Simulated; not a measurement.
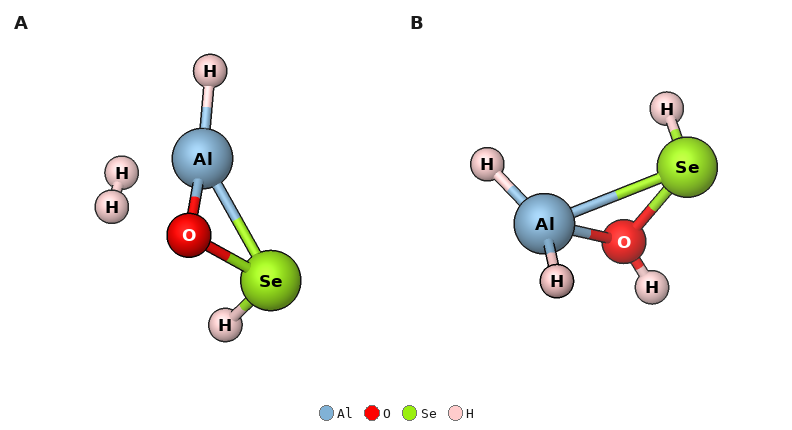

2 stationary structures of one formula. The species has charge +1 and is a spin singlet. Geometries: PBE0-D4/def2-TZVP. Electronic energies: RHF-CCSD(T) (frozen core)/def2-TZVPP, without zero-point energy. No frequency run is at hand to confirm each as a minimum. Each is one conformer, not always the lowest.

Rank them by energy, lowest first.

Answer. B is lowest (C1); A lies 10.5 kcal/mol above it (C1).

Give E(B) − E(A) in kcal/mol at these levels too: B3LYP-D4/def2-TZVPP; ωB97M-V/def2-TZVPP; RHF-CCSD(T) (frozen core)/def2-TZVPP; PBE-D4/def2-TZVPP; PBE0-D4/def2-TZVP; r2SCAN-D4/def2-TZVPP; PBE0-D4/def2-TZVPP.

```json
{"level": "B3LYP-D4/def2-TZVPP", "E(B) − E(A) (kcal/mol)": "−11.0"}
{"level": "ωB97M-V/def2-TZVPP", "E(B) − E(A) (kcal/mol)": "−12.3"}
{"level": "RHF-CCSD(T) (frozen core)/def2-TZVPP", "E(B) − E(A) (kcal/mol)": "−10.5"}
{"level": "PBE-D4/def2-TZVPP", "E(B) − E(A) (kcal/mol)": "−7.9"}
{"level": "PBE0-D4/def2-TZVP", "E(B) − E(A) (kcal/mol)": "−10.2"}
{"level": "r2SCAN-D4/def2-TZVPP", "E(B) − E(A) (kcal/mol)": "−7.9"}
{"level": "PBE0-D4/def2-TZVPP", "E(B) − E(A) (kcal/mol)": "−10.8"}
```

Timing: 14 timed runs behind this (inputs of 7 atoms) needed 1.9 to 52 s of wall time each (median 4.1 s), on 2 threads of Arm Neoverse V2. For example: PBE-D4/def2-TZVPP (2 runs), 1.9 to 2.5 s each; CCSD(T)/def2-TZVPP (2 runs), 45 to 52 s each. Each time covers all that its run computed. The hosts were shared, so the times are rough. The program was a development build.
